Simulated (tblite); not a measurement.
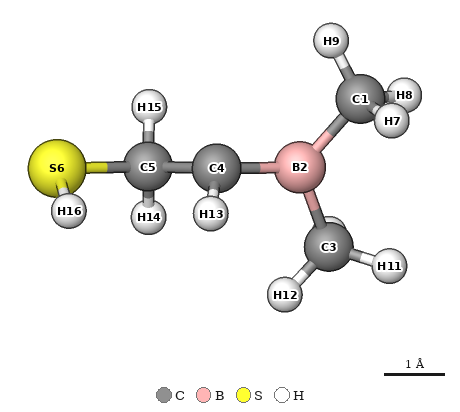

This is the input geometry for a relaxation of C4H10BS (multiplicity 2). A ball-and-stick model, seen at a tilt.

Theory: tblite 0.8.0, GFN2-xTB geometry optimisation, gas phase.

```xyz
16

C    -1.5954    1.4713    0.0378
B    -0.7048    0.1762   -0.0553
C    -1.3233   -1.2290   -0.4421
C     0.8504    0.3814   -0.2294
C     1.6117   -0.3424    0.8716
S     3.3675   -0.0256    0.5382
H    -1.7692    1.7972   -1.0305
H    -2.5646    1.1372    0.5074
H    -1.1222    2.2862    0.6154
H    -1.6926   -1.6831    0.5094
H    -2.1717   -1.1671   -1.1413
H    -0.5144   -1.8500   -0.8767
H     1.2284    0.2004   -1.2243
H     1.4199   -1.4226    0.8920
H     1.3687    0.1569    1.8543
H     3.6039    0.1219   -0.8378
```

> What does the optimiser find from here?

H13 moves most after the best rigid fit: 2.40 Å. By element the largest moves are H 2.40 Å, S 1.01 Å, C 0.86 Å, B 0.15 Å. Among the contacts that change: S6–H16 1.404 → 1.332 Å, B2–C4 1.578 → 1.516 Å, C4–C5 1.522 → 1.463 Å, C5–S6 1.815 → 1.871 Å. Among the angles between lasting bonds that change: C5–S6–H16 111.2° → 95.3°, B2–C4–C5 110.6° → 125.4°, C4–C5–H15 108.2° → 114.5°. Among other motions, groups turn about B2–C3 by about 35°, C5–S6 by about 30°, C1–B2 by about 25°. The energy falls by 32.6 kcal/mol in 151 geometry steps.

History of the run:

```
step  E − E(0), kcal/mol
   0                0.00
   1               -6.93
   2              -12.09
   3              -13.57
   4              -14.89
   5              -15.61
   6              -16.44
   7              -16.82
   8              -17.03
   9              -17.13
  10              -17.23
  17              -18.70
  25              -21.54
  32              -24.29
  40              -26.35
  47              -28.46
  55              -29.87
  62              -30.20
  69              -30.50
  77              -30.78
  84              -31.07
  92              -31.52
  99              -31.74
 106              -32.03
 114              -32.14
 121              -32.16
 129              -32.23
 136              -32.46
 144              -32.61
 151              -32.62
```

The structure at the end:

```xyz
16

C    -1.6570    1.4520   -0.2957
B    -0.6061    0.2891   -0.0735
C    -0.9697   -1.1925   -0.5193
C     0.7223    0.5933    0.5914
C     1.6952   -0.4037    1.0369
S     3.0047   -0.4625   -0.2982
H    -1.8458    1.5904   -1.3601
H    -2.6222    1.2069    0.1447
H    -1.3430    2.4112    0.1083
H    -1.0625   -1.8318    0.3594
H    -1.9101   -1.2567   -1.0603
H    -0.2033   -1.6496   -1.1452
H     1.0641    1.6147    0.7113
H     1.2972   -1.4105    1.1355
H     2.2578   -0.1210    1.9262
H     2.1707   -0.8205   -1.2727
```

After the run, drawn alike:

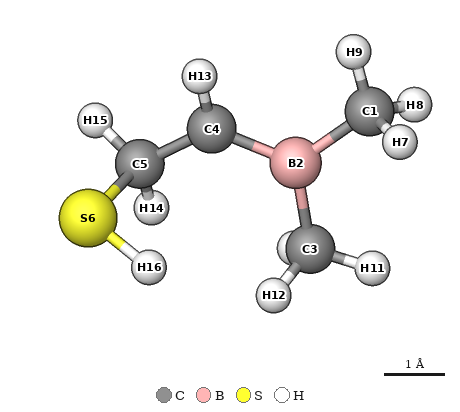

The GFN2-xTB geometry optimisation behind this (16 atoms in its input) took 0.93 s (wall time) on one thread of Arm Neoverse V1, with a peak memory of 0.18 GiB. The host was shared with other jobs, which can slow a run.
